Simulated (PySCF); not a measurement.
**CH3CuNPS (Cu(PH3)(NCS)): density, localisation and related maps**

The calculation's input:

```
{"job": {"kind": "uv", "xc": "CAM-B3LYP", "basis": "def2-SVPD", "ip": false, "nstates": 15}, "charge": 0, "multiplicity": 1}
Cu    -0.010084     0.015659    -0.177540
P      0.006216    -0.030764     1.995611
H      0.071454     1.193948     2.708022
H      1.053991    -0.715398     2.662015
H     -1.091841    -0.612826     2.678507
N     -0.011683     0.043887    -1.992643
C      0.032824     0.021701    -3.179893
S      0.087353    -0.001857    -4.777788
```

Command:

```sh
OMP_NUM_THREADS=1 python probes_run.py task.json out
```

Geometry: PBE0-D3(BJ)/def2-SVP.

Method: PySCF, CAM-B3LYP/def2-SVPD, SCF density, gas phase.

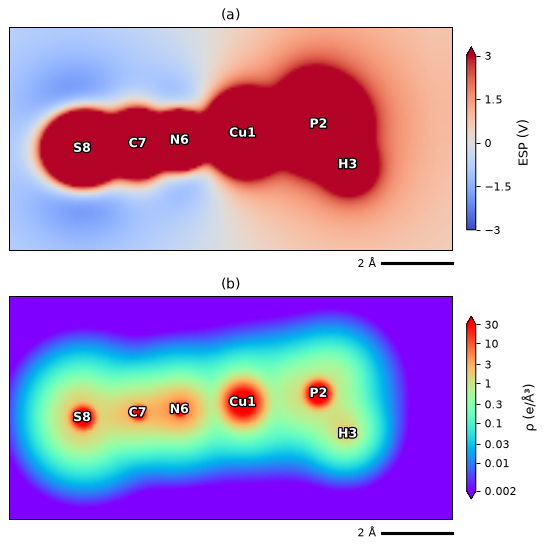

Figure 1. (a) molecular electrostatic potential; (b) total electron density on the plane of atoms Cu1, P2 and H3.

**What does the map show?**

- Atoms in the plane: Cu, P, H, N, C and S.
- C–N (1.19 Å): ρ at the midpoint is about 3.2 e/Å³.
- C–S (1.60 Å): the density is about 1.6 e/Å³ at the midpoint.
- Cu–N (1.82 Å): the density is about 0.83 e/Å³ at the midpoint.
- Cu–P (2.17 Å): ρ is about 0.65 e/Å³ halfway.
- P–H (1.42 Å): the density is about 1.1 e/Å³ at the midpoint.
- In this plane, outside the dense part of the molecule, the potential is most negative (−1.8 V) near S8.

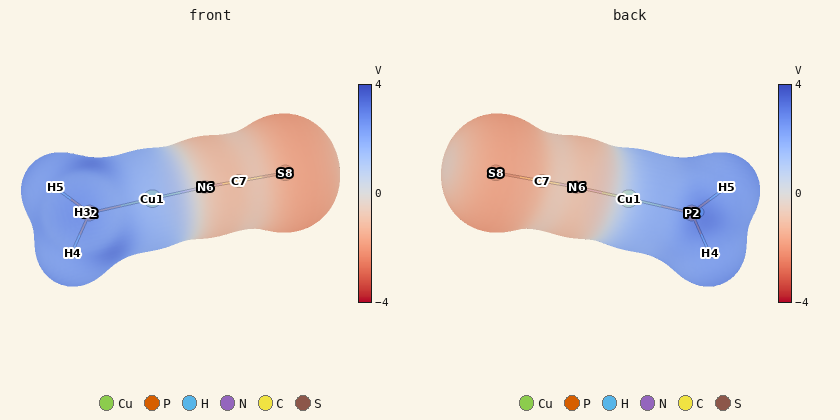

Figure 2. The molecular electrostatic potential painted on the density surface at 0.004 e/bohr³, seen from the front and from behind; the colour scale runs from red (negative) to blue (positive).

**Where is the surface potential most negative and most positive?**

The most negative region (about −1.8 V, or −42 kcal/mol for a unit charge) lies over S8, the most positive (about +3.0 V, or +69 kcal/mol for a unit charge) over P2.

**How polar is the molecule by this calculation?**

Its dipole moment is 11.34 D.

Timing: the TDDFT CAM-B3LYP/def2-SVPD run behind this (8 atoms in its input) took 34 s (wall time) on one thread of Arm Neoverse V1, with a peak memory of 0.68 GiB. The host was shared with other jobs, which can slow a run.
